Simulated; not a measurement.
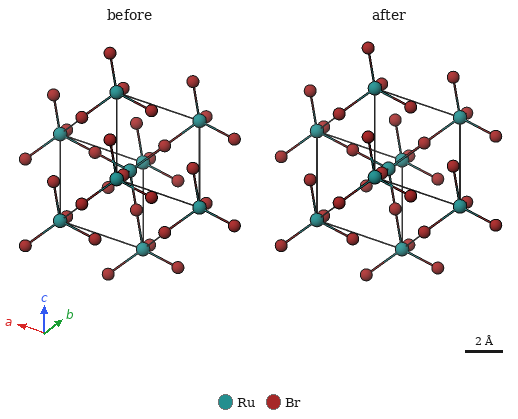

The structure of crystalline RuBr$_{2}$ (a generated structure, set up in Pn-3m) before (left) and after (right) a relaxation, at one scale.

Style: ball-and-stick. Shown: the cell of the calculation, from a free direction.

These are results of DFT PBE, scalar-relativistic, plane waves, PAW, not measurements. (plane-wave cutoff 420 eV; k-point mesh 8 × 8 × 8; occupations gaussian; smearing width 0.1 eV; collinear spin; cell and atoms relaxed; force threshold 0.01 eV/Å; at most 80 steps)

Describe what moved and what it gained.

After 3 accepted moves (4 points after the start) the energy has fallen by 25.5 meV per atom. All forces vanish by symmetry, so only the cell relaxes. Pressure: 4.10 GPa at the start and 0.00 GPa at the end. The SCF was repeated once at an unchanged geometry on a basis and grid sized afresh for the cell, which shifted the energy by 0.2 meV per atom at most. No atom moves by more than 0.005 Å relative to the cell. Cell: a = b = c 5.456 → 5.599 Å (+2.6 %). Volume +8.1 %. Near-neighbour distances that change, for instance: Br–Ru 2.362 → 2.425 Å. The space group stays Pn-3m (No. 224). The run may lie on a higher electronic state than the lowest, so the end point isn't shown to be the ground-state structure.

Cost: the PBE cell relaxation behind this (6 atoms in its input) took 4.5 min on one thread of AMD EPYC (Zen 3), with a peak memory of 0.68 GiB. Launch command: `dft run input.yaml --threads 1 --pin off --max-ram 2560MiB --backend cpu --events-out ev --progress --plain --runs-dir out`. The host was shared with other jobs. The program was a development build.
